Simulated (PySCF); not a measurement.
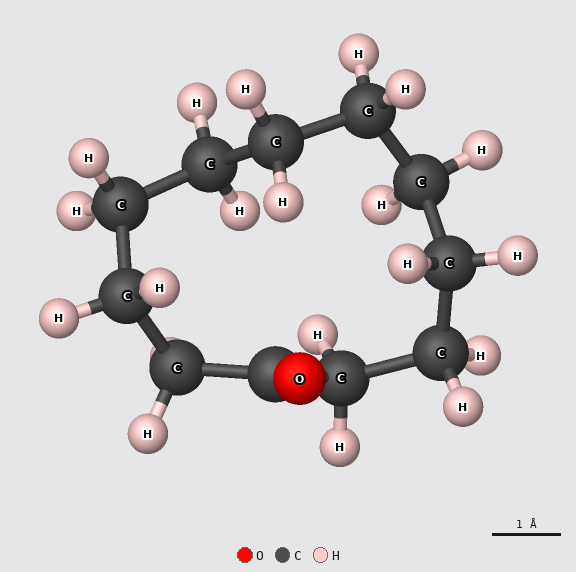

C11H20O, before the relaxation. The picture is a ball-and-stick view, seen face on.

The start comes from GFN2-xTB. Its atoms were then displaced at random by about 0.01 Å.

Computed with PySCF, PBE0-D3(BJ)/def2-SVP geometry optimisation, gas phase.

```xyz
32

O    -0.9934   -1.5325    1.5266
C    -1.2357   -1.2997    0.3530
C    -0.4576   -1.9482   -0.7664
C     0.9587   -2.4865   -0.3184
C     1.8190   -1.4559    0.3537
C     2.2025   -0.2546   -0.5293
C     2.1617    1.0861    0.2012
C     0.7713    1.5130    0.6648
C    -0.2082    1.7905   -0.4628
C    -1.6385    2.0837   -0.0202
C    -2.3625    0.9422    0.7052
C    -2.3576   -0.3807   -0.0732
H    -0.3564   -1.2335   -1.5941
H    -1.0647   -2.7719   -1.1239
H     0.7556   -3.3135    0.3939
H     1.4338   -2.8870   -1.1824
H     1.3106   -1.0849    1.2547
H     2.7184   -1.9500    0.7094
H     3.2205   -0.4080   -0.9000
H     1.5342   -0.2098   -1.3970
H     2.7937    1.0400    1.0622
H     2.5537    1.8395   -0.4754
H     0.8584    2.4245    1.2532
H     0.3361    0.7358    1.3060
H     0.1784    2.6304   -1.0489
H    -0.2344    0.9472   -1.1600
H    -1.6292    2.9375    0.6496
H    -2.2144    2.3643   -0.9020
H    -3.3781    1.2599    0.8686
H    -1.9050    0.7790    1.6562
H    -3.2904   -0.9224    0.1636
H    -2.3438   -0.2191   -1.1724
```

Predict the outcome.

The largest move after the best rigid fit is that of H32, 0.10 Å. By element the largest moves are H 0.10 Å, O 0.05 Å, C 0.04 Å. Near-neighbour distances that change, for instance: C3–C4 1.580 → 1.524 Å, C4–H16 1.064 → 1.104 Å, C11–H30 1.068 → 1.102 Å, C4–C5 1.501 → 1.529 Å. Among the angles between lasting bonds that change: H19–C6–H20 107.7° → 104.6°, H13–C3–H14 107.3° → 104.4°, C3–C4–H15 105.8° → 108.6°. After 8 geometry steps the energy has fallen by 5.36 kcal/mol.

Step by step:

| step | E − E(0), kcal/mol |
| --- | --- |
| 0 | 0.00 |
| 1 | -4.00 |
| 2 | -4.98 |
| 3 | -5.20 |
| 4 | -5.23 |
| 5 | -5.32 |
| 6 | -5.34 |
| 7 | -5.35 |
| 8 | -5.36 |

Final geometry:

```xyz
32

O    -1.0081   -1.4863    1.5018
C    -1.2399   -1.2840    0.3311
C    -0.4201   -1.9322   -0.7622
C     0.9220   -2.4895   -0.3021
C     1.8485   -1.4585    0.3441
C     2.2169   -0.2531   -0.5339
C     2.1713    1.0879    0.2012
C     0.7812    1.5109    0.6791
C    -0.2065    1.7693   -0.4529
C    -1.6372    2.0788   -0.0233
C    -2.3973    0.9524    0.6789
C    -2.4008   -0.3871   -0.0679
H    -0.3071   -1.2155   -1.5919
H    -1.0508   -2.7393   -1.1808
H     0.7368   -3.2953    0.4256
H     1.4186   -2.9570   -1.1696
H     1.3657   -1.1150    1.2708
H     2.7674   -1.9727    0.6693
H     3.2248   -0.3931   -0.9575
H     1.5508   -0.2015   -1.4114
H     2.8490    1.0405    1.0714
H     2.5798    1.8749   -0.4571
H     0.8732    2.4281    1.2863
H     0.3790    0.7467    1.3641
H     0.1684    2.6083   -1.0652
H    -0.2231    0.9063   -1.1396
H    -1.6379    2.9631    0.6379
H    -2.2078    2.3765   -0.9206
H    -3.4363    1.2855    0.8278
H    -1.9952    0.7644    1.6879
H    -3.3051   -0.9532    0.2140
H    -2.4434   -0.2449   -1.1597
```

The end point in the same view:

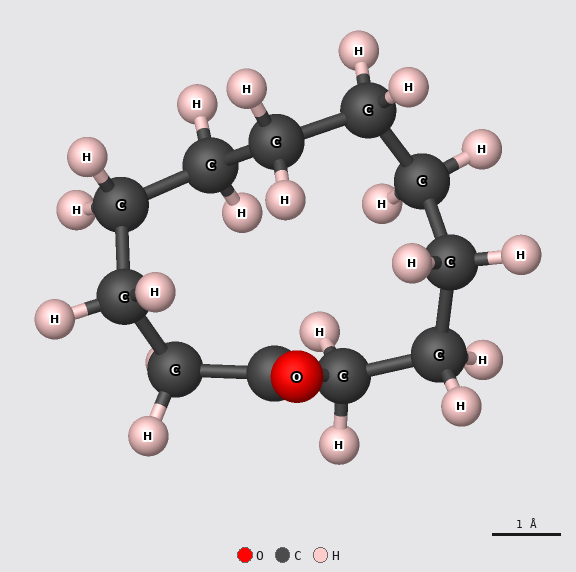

Time and hardware: the PBE0-D3(BJ)/def2-SVP geometry optimisation behind this (32 atoms in its input) took 7.2 min on one thread of Intel Xeon Platinum 8488C, with a peak memory of 2.1 GiB. The host was shared with other jobs.
